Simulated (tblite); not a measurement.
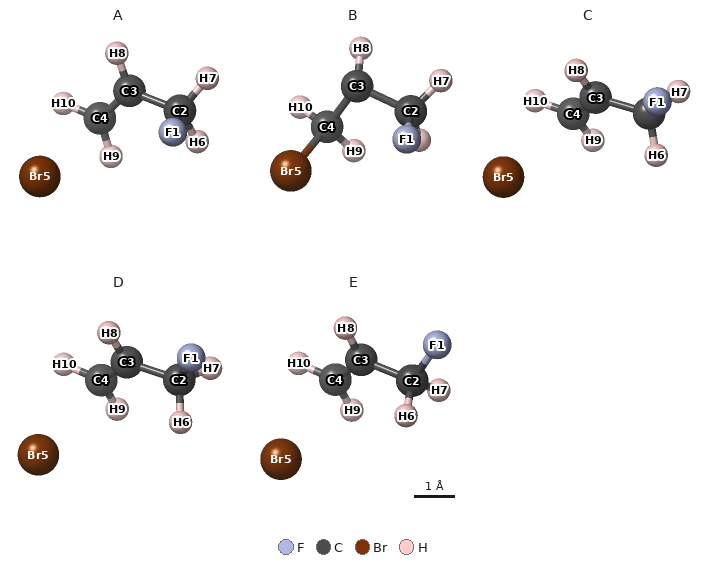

5 geometries from one relaxation of C3H5BrF (multiplicity 2), in shuffled order. The picture is a ball-and-stick view, seen at a tilt.

Theory: GFN2-xTB geometry optimisation, gas phase (tblite 0.8.0). 

**Put them in the order of the run, from the start to the converged end.**

B, A, C, D, E. They are steps 0, 24, 70, 82, 109, at +1.348 eV, +0.134 eV, +0.055 eV, +0.033 eV relative to the last. The energy falls by 1.348 eV in 109 geometry steps. F1 moves most after the best rigid fit: 1.78 Å. Largest moves by element: F 1.78 Å, H 1.54 Å, Br 0.68 Å, C 0.59 Å. Near-neighbour distances that change, for instance: C4–Br5 1.942 → 2.824 Å, C3–Br5 2.791 → 3.287 Å, C3–C4 1.524 → 1.337 Å, C2–C3 1.536 → 1.488 Å. Bonds break, among them: C4–Br5 (1.94 → 2.82 Å). Among the angles between lasting bonds that change: C2–C3–C4 104.4° → 123.7°, C3–C4–H10 110.0° → 121.4°, H9–C4–H10 105.9° → 116.8°.

Time and hardware: the GFN2-xTB geometry optimisation behind this (10 atoms in its input) took 0.55 s on one thread of Arm Neoverse V1, with a peak memory of 0.17 GiB. The host was shared, so the time is rough.
